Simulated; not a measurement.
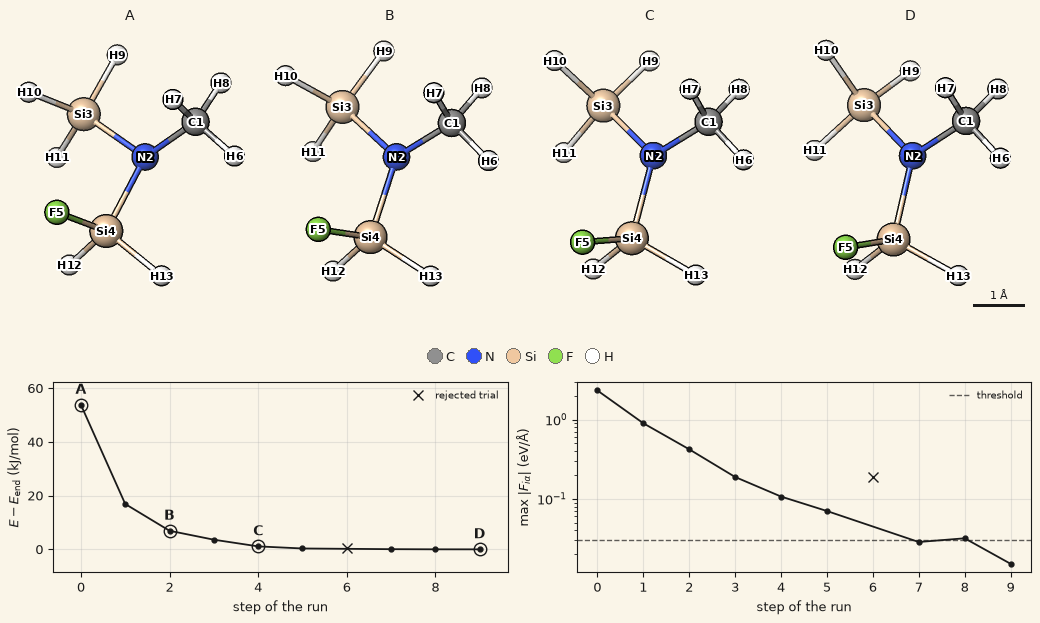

Frames of a relaxation of CH8FNSi2 (coarse preliminary run), marked on the history of the run. The picture is a ball-and-stick view, seen at a tilt.

The start comes from a force field.

Method: RKS PBE-D4/def2-SVP.

Input file:
```yaml
crystal:
  periodic: [false, false, false]
  atoms:
    - {symbol: C, position_ang: [-1.275200, 0.080000, 1.051000]}
    - {symbol: N, position_ang: [-0.322200, -0.264800, -0.045400]}
    - {symbol: Si, position_ang: [1.181400, -0.985600, 0.262200]}
    - {symbol: Si, position_ang: [-0.024400, 0.873700, -1.328800]}
    - {symbol: F, position_ang: [0.773100, 2.106900, -0.727800]}
    - {symbol: H, position_ang: [-2.220400, 0.376900, 0.649400]}
    - {symbol: H, position_ang: [-0.911600, 0.886100, 1.697800]}
    - {symbol: H, position_ang: [-1.472100, -0.804900, 1.642100]}
    - {symbol: H, position_ang: [0.941500, -2.127800, 1.216500]}
    - {symbol: H, position_ang: [2.158300, -0.033700, 0.798000]}
    - {symbol: H, position_ang: [1.699200, -1.636800, -1.000000]}
    - {symbol: H, position_ang: [0.725900, 0.207400, -2.454900]}
    - {symbol: H, position_ang: [-1.368200, 1.361300, -1.795000]}
basis:
  gaussian: {orbitals: def2-SVP}
hamiltonian: {xc: pbe, dispersion: d4}
relax: {f_tol: 0.03, max_steps: 200}
```

Command:
```bash
dft run in.yaml --threads 4 --pin off --events-out ev --progress --plain --max-ram 10444MiB
```

Q: What happens along the run?

A: The atom that moves furthest after the best rigid fit is H10 (0.92 Å). Largest moves by element: H 0.92 Å, F 0.73 Å, N 0.31 Å, Si 0.22 Å, C 0.20 Å. Near-neighbour distances that change, for instance: Si3–Si4 2.728 → 3.090 Å, N2–Si3 1.696 → 1.767 Å, Si4–F5 1.587 → 1.645 Å, Si3–H10 1.465 → 1.509 Å. Bond angles that change, for instance: Si3–N2–Si4 105.1° → 123.7°, H9–Si3–H11 104.9° → 110.7°, C1–N2–Si3 122.1° → 116.5°. After 8 accepted moves (9 points after the start) the energy has fallen by 53.8 kJ/mol. The largest force component goes from 2.3 to 0.015 eV/Å. The line search rejected the trial step at point 6 of the run, counted from 0. Cost: 10 s on 4 threads of INTEL XEON PLATINUM 8581C @ 2.10GHz, on a shared host. From step 0 to 2: H10 moves most (0.37 Å), energy −46.9 kJ/mol. From step 2 to 4: H10 moves most (0.35 Å), energy −5.81 kJ/mol. From step 4 to 9: H10 moves most (0.30 Å), energy −1.11 kJ/mol.

```json
{"step": "0", "E − E(0), kJ/mol": "0.00", "largest force component, eV/Å": "2.3336", "note": ""}
{"step": "1", "E − E(0), kJ/mol": "-36.91", "largest force component, eV/Å": "0.9005", "note": ""}
{"step": "2", "E − E(0), kJ/mol": "-46.88", "largest force component, eV/Å": "0.4225", "note": ""}
{"step": "3", "E − E(0), kJ/mol": "-50.21", "largest force component, eV/Å": "0.1890", "note": ""}
{"step": "4", "E − E(0), kJ/mol": "-52.70", "largest force component, eV/Å": "0.1071", "note": ""}
{"step": "5", "E − E(0), kJ/mol": "-53.48", "largest force component, eV/Å": "0.0703", "note": ""}
{"step": "6", "E − E(0), kJ/mol": "-53.28", "largest force component, eV/Å": "0.1914", "note": "rejected"}
{"step": "7", "E − E(0), kJ/mol": "-53.74", "largest force component, eV/Å": "0.0286", "note": ""}
{"step": "8", "E − E(0), kJ/mol": "-53.79", "largest force component, eV/Å": "0.0318", "note": ""}
{"step": "9", "E − E(0), kJ/mol": "-53.80", "largest force component, eV/Å": "0.0152", "note": ""}
```

Hardware: 4 threads of Intel Xeon Platinum 8581C. The machine was shared with other jobs. The program was a development build.
